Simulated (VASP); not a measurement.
## Electronic structure of Si in real space

```xyz
8
Lattice="5.4310 0.0000 0.0000 0.0000 5.4310 0.0000 0.0000 0.0000 5.4310" Properties=species:S:1:pos:R:3 pbc="T T T"
Si    2.7155    0.0000    0.0000
Si    0.0000    2.7155    0.0000
Si    0.0000    0.0000    2.7155
Si    2.7155    2.7155    2.7155
Si    4.0732    1.3578    1.3578
Si    1.3578    4.0732    1.3578
Si    1.3578    1.3578    4.0732
Si    4.0732    4.0732    4.0732
```

Space group Fd-3m.

The calculation used VASP 6.6.1, Kohn-Sham DFT of a periodic cell, HSE06, VASP PAW PBE potentials, recommended.

In a PAW calculation such maps are meaningful between the atoms, not at the nuclei.

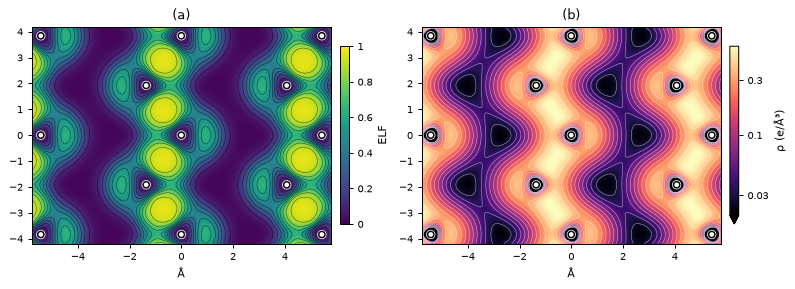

Figure 1. (a) ELF; (b) valence charge density (pseudo) on the (011) plane of the conventional cell. Circles mark the nuclei in the plane (Si).

What do the fields say about this system?

Answer.
- Atoms in the plane: Si.
- Si–Si (2.35 Å): the density is about 0.59 e/Å³ at the midpoint; the ELF peaks at about 0.95 between the atoms (a covalent bond).
- Between the atoms the lowest density in this plane is 0.02 e/Å³.

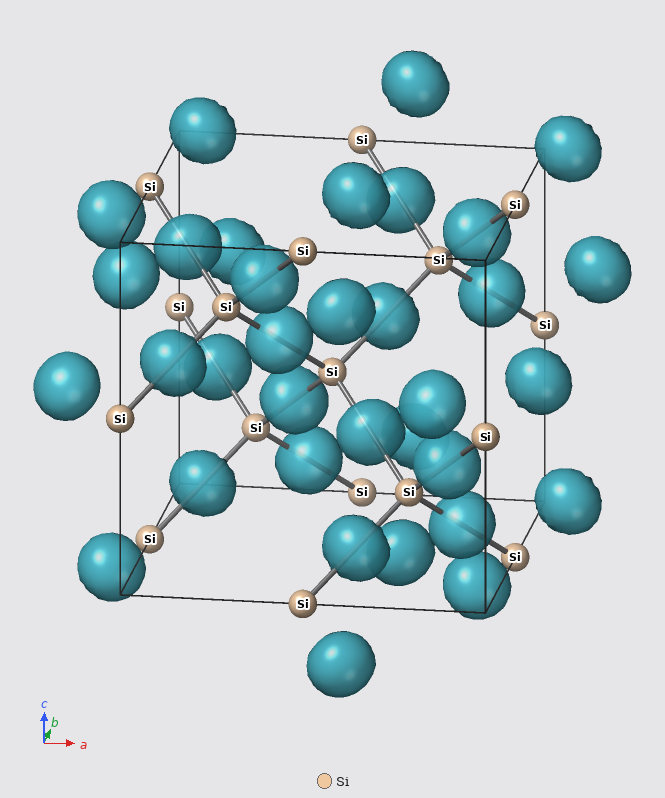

Figure 2. Isosurface of the ELF at 0.9 (cyan), seen at an oblique angle. Core shells and regions of very low density are left out. Sticks mark near contacts.

Describe the localisation domains.

Answer. The surface consists of 16 regions between bonded Si–Si atoms (shared pairs), counted in one cell of 8 atoms. Regions shared between cells count once.

Metal or insulator at this level of theory?

Answer. It is gapped, with a Kohn–Sham gap of 1.3 eV on the k-point mesh, an upper bound to the gap of this method.

Cost: the VASP run behind this took 1.8 min of wall time on one MPI rank of Intel Xeon 6975P-C (Granite Rapids). Launch command: `mpirun -np 1 vasp_std > vasp.out`. The host was shared, so the time is rough.
